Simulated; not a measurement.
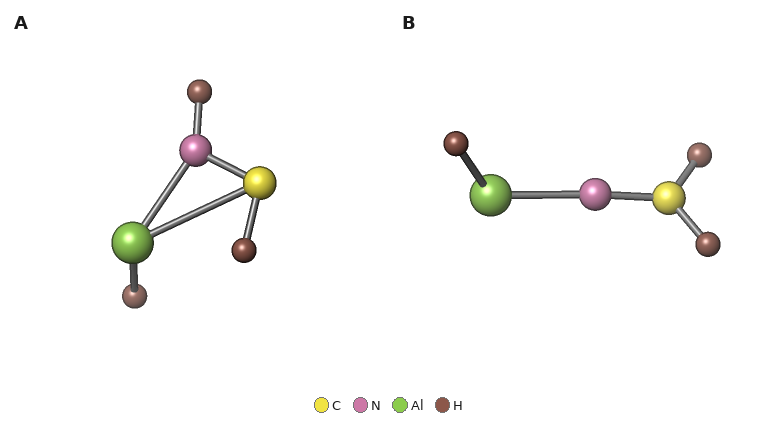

2 stationary structures of one formula. The species is neutral and a spin doublet. Geometries: PBE0-D4/def2-TZVP. Electronic energies: UHF-CCSD(T) (frozen core)/def2-TZVPP, without zero-point energy. No frequency run is at hand to confirm each as a minimum.

> Which structure is the most stable?

B is lowest (Cs); A lies 141.2 kJ/mol above it (C1).

Give E(B) − E(A) in kJ/mol at these levels too: ωB97M-V/def2-TZVPP; PBE0-D4/def2-TZVP; B3LYP-D4/def2-TZVPP; PBE0-D4/def2-TZVPP; r2SCAN-D4/def2-TZVPP; UHF-CCSD(T) (frozen core)/def2-TZVPP; PBE-D4/def2-TZVPP.

```
                               level  E(B) − E(A) (kJ/mol)
                  ωB97M-V/def2-TZVPP                −138.2
                   PBE0-D4/def2-TZVP                −145.1
                 B3LYP-D4/def2-TZVPP                −154.2
                  PBE0-D4/def2-TZVPP                −143.5
                r2SCAN-D4/def2-TZVPP                −143.7
UHF-CCSD(T) (frozen core)/def2-TZVPP                −141.2
                   PBE-D4/def2-TZVPP                −143.6
```

Run times: 14 timed runs behind this (inputs of 6 atoms) needed 2.4 s to 1.8 min of wall time each (median 5.4 s), on 2 threads of Intel Xeon Platinum 8259CL. Among them: PBE-D4/def2-TZVPP (2 runs), 2.4 to 2.6 s each; PBE0-D4/def2-TZVP, 1.8 min. Each time covers all that its run computed. The hosts were shared, and the program was a development build.
